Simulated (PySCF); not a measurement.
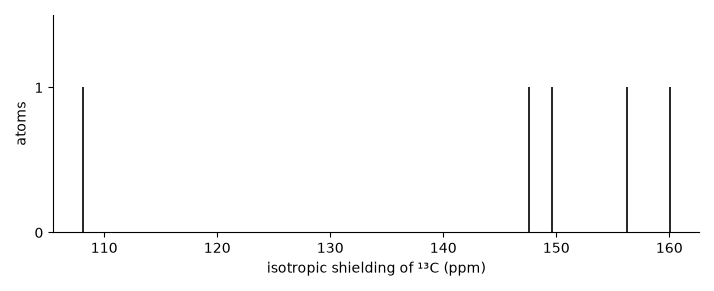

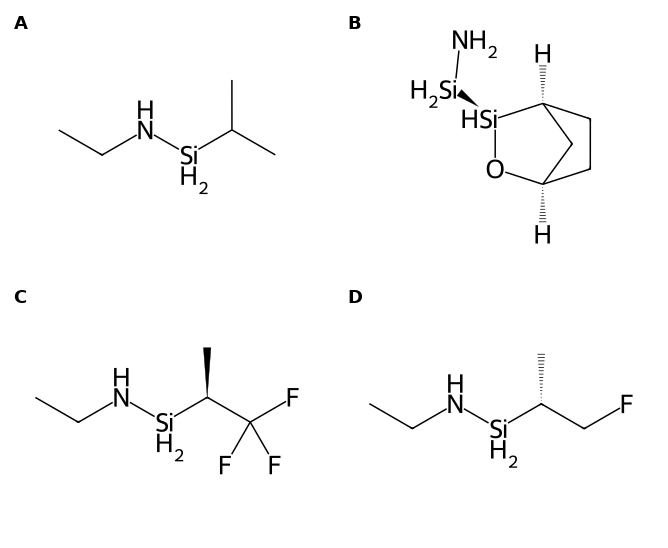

The sticks are computed shieldings of one of the molecules, for one fixed geometry (GFN2-xTB) with near-equal lines merged to their mean. Low shielding means a high chemical shift. Method: GIAO PBE0/pcSseg-1 NMR shielding, non-relativistic, gas phase (PySCF 2.14.0).

Question: Which molecule gives this pattern?

Answer: B, `N[SiH2][Si@@H]1O[C@@H]2CC[C@H]1C2`. Its 5 C atoms give lines at 108.1, 147.6, 149.6, 156.2, 160.0 ppm.

The geometry is semi-empirical. Around Si such bond lengths and angles can be off by a tenth of an ångström or more and by several degrees, and values that hang on the shape move with them.

Timing: 4 timed runs behind this (PBE0/pcSseg-1 NMR shielding; inputs of 22 atoms) took 60 to 94 s of wall time each, on one thread of Arm Neoverse N1. The hosts were shared with other jobs, which can slow a run.
